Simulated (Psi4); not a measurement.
**BHLYP/cc-pVDZ run of C2Cl2O2 (oxalyl chloride)**

Aim: the energy change on altering one bond length of C2Cl2O2 (oxalyl chloride) at BHLYP/cc-pVDZ, from 2 runs. 

The results are computed with Psi4 1.11.

2 further runs of the same task are left out: 2 set aside as unsound or not needed.

### 1 The system as given

C2Cl2O2 has 6 atoms, charge 0, and is taken as a singlet. As SMILES, `O=C(Cl)C(=O)Cl`. Geometry: relaxed at PBE0-D4/def2-TZVP. This is one conformer, not always the lowest.

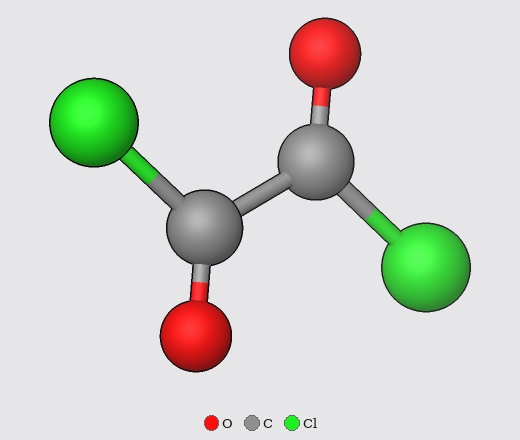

Viewed from a chosen angle; oxygen red, carbon grey, chlorine green.

### 2 Energy and forces at BHLYP/cc-pVDZ

The input, input.dat:

```
memory 2.2 GB

molecule system {
  0 1
  O     -0.667520     0.058180    -1.601430
  C     -0.366670    -0.394680    -0.556790
  Cl    -0.691810    -2.033160    -0.075020
  C      0.367830     0.394310     0.556280
  O      0.677270    -0.061320     1.597200
  Cl     0.680910     2.036670     0.079750
  symmetry c1
  no_reorient
  no_com
}

set globals {
  basis                cc-pVDZ
  puream               true
  e_convergence        1e-09
  d_convergence        1e-08
  scf_type             pk
  dft_radial_points    99
  dft_spherical_points 590
}

E, wfn = gradient("bhhlyp", return_wfn=True)
oeprop(wfn, "WIBERG_LOWDIN_INDICES", "QUADRUPOLE", "LOWDIN_CHARGES", title="BHHLYP")
print_variables()
```

Command:

```
$ psi4 -n 1 input.dat output.dat
```

output.dat, cut to the lines that bear on the results:

```text
[...]
  Running in c1 symmetry.
[...]
  Nuclear repulsion =  328.320572492438885
[...]
  Multiplicity = 1
[...]
  Nalpha       = 31
  Nbeta        = 31
[...]
    Number of basis functions: 92
[...]
   @RKS iter   1: -1146.77786862854850   -1.92648e-01   7.12310e-03 DIIS/ADIIS
[...]
   @RKS iter  12: -1146.94817888113221   -3.41061e-12   7.97350e-09 DIIS
[...]
    Orbital Energies [Eh]
    ---------------------
    Doubly Occupied:
       1A   -102.847214     2A   -102.847214     3A    -19.766243
       4A    -19.766235     5A    -10.794232     6A    -10.793959
       7A     -9.926359     8A     -9.926322     9A     -7.577063
      10A     -7.577062    11A     -7.570396    12A     -7.570396
      13A     -7.569188    14A     -7.569188    15A     -1.290313
      16A     -1.274978    17A     -1.011100    18A     -1.009029
      19A     -0.810086    20A     -0.657790    21A     -0.625076
      22A     -0.608970    23A     -0.577576    24A     -0.569351
      25A     -0.516500    26A     -0.455102    27A     -0.425281
      28A     -0.420825    29A     -0.411776    30A     -0.405954
      31A     -0.376676
[...]
  @RKS Final Energy: -1146.94817888113221
   => Energetics <=
    Nuclear Repulsion Energy =            328.3205724924388846
    One-Electron Energy =               -2232.3248554430638251
    Two-Electron Energy =                 800.5105952246694869
    DFT Exchange-Correlation Energy =     -43.4544911551768109
    Empirical Dispersion Energy =           0.0000000000000000
    VV10 Nonlocal Energy =                  0.0000000000000000
    Total Energy =                      -1146.9481788811322076
[...]
  -Total Gradient:
     Atom            X                  Y                   Z
    ------   -----------------  -----------------  -----------------
       1       -0.002641315131     0.003554413189    -0.008931416147
       2        0.000074977118    -0.006735216137     0.005388565530
       3        0.001182172016     0.003917955439    -0.000195438765
       4       -0.000203954672     0.006775602330    -0.005333482050
       5        0.002759347150    -0.003593840627     0.008880111103
       6       -0.001169754095    -0.003919388156     0.000191022278
[...]
 Multipole Moments:
 ------------------------------------------------------------------------------------
     Multipole            Electronic (a.u.)      Nuclear  (a.u.)        Total (a.u.)
 ------------------------------------------------------------------------------------
 L = 1.  Multiply by 2.5417464519 to convert [e a0] to [Debye]
 Dipole X            :          0.1866296           -0.1896151           -0.0029855
 Dipole Y            :         -0.0601324            0.0610948            0.0009625
 Dipole Z            :         -0.0809284            0.0822220            0.0012936
 Magnitude           :                                                    0.0033931
 L = 2.  Multiply by 1.3450342976 to convert [e a0^2] to [Debye ang]
 Quadrupole XX       :       -122.5144439           88.8151220          -33.6993219
 Quadrupole XY       :       -173.5115215          173.4914203           -0.0201011
[...]
```

Wall time 27 s (1 thread of AMD EPYC 9R45 (Zen 5), shared host); peak memory 1.2 GiB.

### 3 The distorted shape, same level

The input, input.dat:

```
memory 2.2 GB

molecule m {
  0 1
  O     -1.34914351     0.23909571    -3.32132028
  C     -0.78061941    -0.61668566    -1.34723678
  Cl    -1.39504496    -3.71296413    -0.43682342
  C      0.60738443     0.87428935     0.75616068
  O      1.27985481    -0.11587801     3.01827057
  Cl     1.19901989     3.97789995    -0.14435051
  units au
  symmetry c1
}

set {
  basis cc-pVDZ
  puream true
  e_convergence 1e-09
  d_convergence 1e-08
  scf_type pk
  dft_radial_points 99
  dft_spherical_points 590
}

e_tot, wfn = gradient('bhhlyp', return_wfn=True)
oeprop(wfn, 'MULLIKEN_CHARGES', 'MAYER_INDICES', 'WIBERG_LOWDIN_INDICES', title='BHHLYP')
```

Command:

```
$ psi4 -n 1 input.dat output.dat
```

output.dat, cut to the lines that bear on the results:

```text
[...]
  Running in c1 symmetry.
[...]
  Nuclear repulsion =  322.366801589235763
[...]
  Multiplicity = 1
[...]
  Nalpha       = 31
  Nbeta        = 31
[...]
    Number of basis functions: 92
[...]
   @RKS iter   1: -1146.70162346877851   -4.21633e-01   7.59979e-03 ADIIS/DIIS
[...]
   @RKS iter  14: -1146.90625528322266   -2.72848e-12   7.15690e-09 DIIS
[...]
  @RKS Final Energy: -1146.90625528322266
   => Energetics <=
    Nuclear Repulsion Energy =            322.3668015892357630
    One-Electron Energy =               -2220.4400872367359625
    Two-Electron Energy =                 794.5491870332624558
    DFT Exchange-Correlation Energy =     -43.3821566689849902
    Empirical Dispersion Energy =           0.0000000000000000
    VV10 Nonlocal Energy =                  0.0000000000000000
    Total Energy =                      -1146.9062552832226629
[...]
 Multipole Moments:
 ------------------------------------------------------------------------------------
     Multipole            Electronic (a.u.)      Nuclear  (a.u.)        Total (a.u.)
 ------------------------------------------------------------------------------------
 L = 1.  Multiply by 2.5417464519 to convert [e a0] to [Debye]
 Dipole X            :         -0.0729911            0.0179297           -0.0550614
 Dipole Y            :          0.2006671           -0.0183821            0.1822850
 Dipole Z            :         -0.2831770            0.0338442           -0.2493327
 Magnitude           :                                                    0.3137298
[...]
  -Total Gradient:
     Atom            X                  Y                   Z
    ------   -----------------  -----------------  -----------------
       1       -0.003627956768     0.001210925087    -0.009496902073
       2       -0.003430875570    -0.000568020151    -0.007198437024
       3        0.000877195266     0.001586887689     0.000830574113
       4       -0.046742904466     0.059861315952    -0.150638107071
       5        0.052608335740    -0.076969365565     0.176570514884
       6        0.000318052931     0.014877311015    -0.010067179478
[...]
```

It took 25 s on 1 thread of AMD EPYC 9R45 (Zen 5), shared host; peak memory 1.2 GiB.

### 4 Summary of results

At BHLYP/cc-pVDZ:

| quantity | value |
| --- | --- |
| first shape: total energy | -1146.94818 Eh |
| first shape: dipole moment | 0.01 D |
| first shape: HOMO energy | -10.25 eV |
| first shape: LUMO energy | -2.11 eV |
| first shape: HOMO–LUMO gap | 8.14 eV |
| first shape: largest force on an atom | 0.513 eV/Å |
| distorted shape: total energy | -1146.90626 Eh |
| distorted shape: dipole moment | 0.80 D |
| distorted shape: HOMO energy | -10.37 eV |
| distorted shape: LUMO energy | -2.84 eV |
| distorted shape: HOMO–LUMO gap | 7.53 eV |
| distorted shape: largest force on an atom | 10.268 eV/Å |
| energy change with the C4–O5 bond stretched from 1.178 to 1.354 Å | 1.141 eV |

In words: With the C4–O5 bond stretched from 1.178 to 1.354 Å the energy rises by 1.14 eV (110 kJ/mol). The first shape isn't relaxed at this level, so the change isn't measured from a minimum. The largest force (first shape) is 0.51 eV/Å: the shape isn't a stationary point for this species at this level. Mulliken charges (distorted shape) run from -0.25 on O5 to +0.17 on C4.
